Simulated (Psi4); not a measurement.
# B3LYP/6-31G(d) (spherical functions) run of C3H8O (methoxyethane)

What is the energy change on altering one bond length of C3H8O (methoxyethane) at B3LYP/6-31G* (spherical functions)? 

The results are computed with Psi4 1.11.

## Step 1: The structure to begin with

C3H8O has 12 atoms, charge 0, and is taken as a singlet. As SMILES, `CCOC`. The shape is that of a PBE0-D4/def2-TZVP optimisation. This is one conformer, not always the lowest.

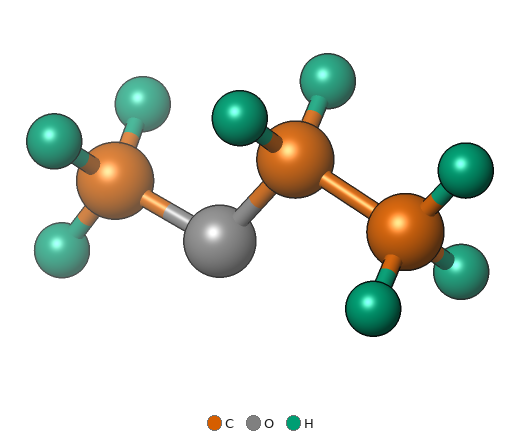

The structure, seen from a chosen angle (carbon orange, oxygen grey, hydrogen teal).

## Step 2: The energy at B3LYP/6-31G(d) (spherical functions)

The input, input.json:

```json
{
  "schema_name": "qcschema_input",
  "schema_version": 1,
  "molecule": {
    "schema_name": "qcschema_molecule",
    "schema_version": 2,
    "symbols": ["C", "C", "O", "C", "H", "H", "H", "H", "H", "H", "H", "H"],
    "geometry": [-2.93361084, 0.95298888, 1.38668103, -0.80162182, -0.58184667, 0.28723837, 1.18372444, 1.05238848, -0.37340988, 3.24522667, -0.23432604, -1.41219233, -3.61655786, 2.33267793, 0.01341706, -2.30263128, 1.97022846, 3.0670255, -4.50491811, -0.27552207, 1.91693818, -1.44450665, -1.6304557, -1.39272815, -0.12925727, -1.99252723, 1.66314796, 4.69067819, 1.1612367, -1.86875016, 4.04042343, -1.61136947, -0.07445521, 2.71856, -1.24740821, -3.1484727],
    "molecular_charge": 0,
    "molecular_multiplicity": 1,
    "fix_symmetry": "c1",
    "fix_com": true,
    "fix_orientation": true
  },
  "driver": "energy",
  "model": {
    "method": "b3lyp",
    "basis": "6-31G*"
  },
  "keywords": {
    "reference": "rks",
    "puream": true,
    "e_convergence": 1e-09,
    "d_convergence": 1e-08,
    "scf_type": "pk",
    "dft_radial_points": 99,
    "dft_spherical_points": 590,
    "scf_properties": ["WIBERG_LOWDIN_INDICES", "MAYER_INDICES", "MULLIKEN_CHARGES"]
  }
}
```

Started as:

```sh
psi4 --qcschema input.json -n 1 --memory 1600MB
```

stdout:

```text
[...]
  Running in c1 symmetry.
[...]
  Nuclear repulsion =  134.219735086248534
[...]
  Multiplicity = 1
[...]
  Nalpha       = 17
  Nbeta        = 17
[...]
    Number of basis functions: 72
[...]
   @RKS iter   1:  -194.04891748306392   -3.22699e-01   1.03462e-02 DIIS/ADIIS
[...]
   @RKS iter  11:  -194.34062827485855   -3.69482e-12   3.87903e-09 DIIS
[...]
    Orbital Energies [Eh]
    ---------------------
    Doubly Occupied:
       1A    -19.135787     2A    -10.218923     3A    -10.213759
       4A    -10.163674     5A     -1.032082     6A     -0.760358
       7A     -0.671366     8A     -0.602532     9A     -0.485765
      10A     -0.479644    11A     -0.450631    12A     -0.417997
      13A     -0.381890    14A     -0.360563    15A     -0.351068
      16A     -0.312435    17A     -0.249501
[...]
  @RKS Final Energy:  -194.34062827485855
   => Energetics <=
    Nuclear Repulsion Energy =            134.2197350862485337
    One-Electron Energy =                -528.3142359368290499
    Two-Electron Energy =                 222.3391774701354962
    DFT Exchange-Correlation Energy =     -22.5853048944135182
    Empirical Dispersion Energy =           0.0000000000000000
    VV10 Nonlocal Energy =                  0.0000000000000000
    Total Energy =                       -194.3406282748585454
[...]
 Multipole Moments:
 ------------------------------------------------------------------------------------
     Multipole            Electronic (a.u.)      Nuclear  (a.u.)        Total (a.u.)
 ------------------------------------------------------------------------------------
 L = 1.  Multiply by 2.5417464519 to convert [e a0] to [Debye]
 Dipole X            :         -5.9848541            5.9815500           -0.0033041
 Dipole Y            :         -8.3826240            7.9468653           -0.4357587
 Dipole Z            :          1.1907030           -1.2407941           -0.0500911
 Magnitude           :                                                    0.4386407
[...]
  Mulliken Charges: (a.u.)
   Center  Symbol    Alpha    Beta     Spin     Total
       1     C     3.22732  3.22732  0.00000 -0.45464
       2     C     2.99774  2.99774  0.00000  0.00453
       3     O     4.22667  4.22667  0.00000 -0.45334
       4     C     3.09154  3.09154  0.00000 -0.18308
       5     H     0.42116  0.42116  0.00000  0.15769
       6     H     0.42117  0.42117  0.00000  0.15766
       7     H     0.42929  0.42929  0.00000  0.14141
       8     H     0.44348  0.44348  0.00000  0.11304
       9     H     0.44349  0.44349  0.00000  0.11303
      10     H     0.42300  0.42300  0.00000  0.15400
      11     H     0.43757  0.43757  0.00000  0.12486
[...]
```

The result, in JSON:

```text
{
 "driver": "energy",
 "model": {
  "method": "b3lyp",
  "basis": "6-31G*"
 },
 "success": true,
 "return_result": -194.34062827485855,
 "properties": {
  "calcinfo_nbasis": 72,
  "calcinfo_nmo": 72,
  "calcinfo_nalpha": 17,
  "calcinfo_nbeta": 17,
  "calcinfo_natom": 12,
  "nuclear_repulsion_energy": 134.21973508624853,
  "return_energy": -194.34062827485855,
  "scf_one_electron_energy": -528.314235936829,
  "scf_two_electron_energy": 222.3391774701355,
  "scf_xc_energy": -22.585304894413518,
  "scf_dipole_moment": [-0.0033041032046385865, -0.43575869242535603, -0.05009112352124445],
  "scf_total_energy": -194.34062827485855,
  "scf_iterations": 11
 }
}
```

It took 23 s on 1 thread of Intel Xeon Platinum 8488C (Sapphire Rapids), shared host; peak memory 0.9 GiB.

## Step 3: The distorted shape

The input, c3h8o.dat:

```
memory 1600 mb

molecule {
  0 1
  C
  C 1 r2
  O 2 r3 1 a3
  C 3 r4 2 a4 1 d4
  H 1 r5 2 a5 3 d5
  H 1 r6 5 a6 2 d6
  H 1 r7 5 a7 6 d7
  H 2 r8 3 a8 4 d8
  H 2 r9 8 a9 3 d9
  H 4 r10 3 a10 2 d10
  H 4 r11 10 a11 3 d11
  H 4 r12 10 a12 11 d12

  r2 = 1.506982
  r3 = 1.404941
  a3 = 108.91398
  r4 = 1.39852
  a4 = 112.42179
  d4 = 179.98046
  r5 = 1.091673
  a5 = 110.56648
  d5 = 59.94242
  r6 = 1.091757
  a6 = 108.28032
  d6 = 121.26553
  r7 = 1.092135
  a7 = 108.48674
  d7 = 117.55203
  r8 = 1.101804
  a8 = 109.88426
  d8 = -58.72988
  r9 = 1.10181
  a9 = 106.95846
  d9 = -119.22784
  r10 = 1.090332
  a10 = 107.73104
  d10 = -179.99716
  r11 = 1.099636
  a11 = 108.84631
  d11 = -121.16393
  r12 = 2.4193
  a12 = 108.83573
  d12 = -117.68048
  symmetry c1
}

set {
  basis                6-31G*
  puream               true
  e_convergence        1e-09
  d_convergence        1e-08
  scf_type             pk
  dft_radial_points    99
  dft_spherical_points 590
}

e = energy("b3lyp")
```

Started as:

```sh
psi4 -i c3h8o.dat -o c3h8o.out -n 1
```

c3h8o.out:

```text
[...]
  Running in c1 symmetry.
[...]
  Nuclear repulsion =  131.155584991261662
[...]
  Multiplicity = 1
[...]
  Nalpha       = 17
  Nbeta        = 17
[...]
    Number of basis functions: 72
[...]
   @RKS iter   1:  -193.74404359911574   -2.70630e-01   1.14217e-02 DIIS/ADIIS
[...]
   @RKS iter  13:  -194.18217326574484   -1.76215e-12   2.67754e-09 DIIS
[...]
    Orbital Energies [Eh]
    ---------------------
    Doubly Occupied:
       1A    -19.195675     2A    -10.277190     3A    -10.237090
       4A    -10.176902     5A     -1.073580     6A     -0.778693
       7A     -0.679390     8A     -0.614706     9A     -0.511000
      10A     -0.490472    11A     -0.472277    12A     -0.407846
      13A     -0.394382    14A     -0.376468    15A     -0.351666
      16A     -0.315138    17A     -0.224215
[...]
  @RKS Final Energy:  -194.18217326574484
   => Energetics <=
    Nuclear Repulsion Energy =            131.1555849912616623
    One-Electron Energy =                -521.4081226635610165
    Two-Electron Energy =                 218.4851467413456021
    DFT Exchange-Correlation Energy =     -22.4147823347910879
    Empirical Dispersion Energy =           0.0000000000000000
    VV10 Nonlocal Energy =                  0.0000000000000000
    Total Energy =                       -194.1821732657448365
[...]
 Multipole Moments:
 ------------------------------------------------------------------------------------
     Multipole            Electronic (a.u.)      Nuclear  (a.u.)        Total (a.u.)
 ------------------------------------------------------------------------------------
 L = 1.  Multiply by 2.5417464519 to convert [e a0] to [Debye]
 Dipole X            :          1.6403843           -0.8664815            0.7739027
 Dipole Y            :         -2.4320782            2.5654123            0.1333341
 Dipole Z            :         -0.8940319            0.4585764           -0.4354555
 Magnitude           :                                                    0.8979560
[...]
```

Wall time 24 s (1 thread of Intel Xeon Platinum 8488C (Sapphire Rapids), shared host); peak memory 0.9 GiB.

## Step 4: Summary of results

At B3LYP/6-31G* (spherical functions):

| quantity | value |
| --- | --- |
| first shape: total energy | -194.34063 Eh |
| first shape: dipole moment | 1.11 D |
| first shape: HOMO energy | -6.79 eV |
| first shape: LUMO energy | 2.57 eV |
| first shape: HOMO–LUMO gap | 9.36 eV |
| distorted shape: total energy | -194.18217 Eh |
| distorted shape: dipole moment | 2.28 D |
| distorted shape: HOMO energy | -6.10 eV |
| distorted shape: LUMO energy | -2.48 eV |
| distorted shape: HOMO–LUMO gap | 3.62 eV |
| energy change with the C4–H12 bond stretched from 1.100 to 2.419 Å | 4.312 eV |

**Reading.** One bond (distorted shape) is far stretched, which a spin-restricted single reference describes badly; a broken-symmetry solution may lie lower. With the C4–H12 bond stretched from 1.100 to 2.419 Å the energy rises by 4.31 eV (99 kcal/mol). The first shape isn't relaxed at this level, so the change isn't measured from a minimum. A restricted reference can't describe the breaking bond well at this length.
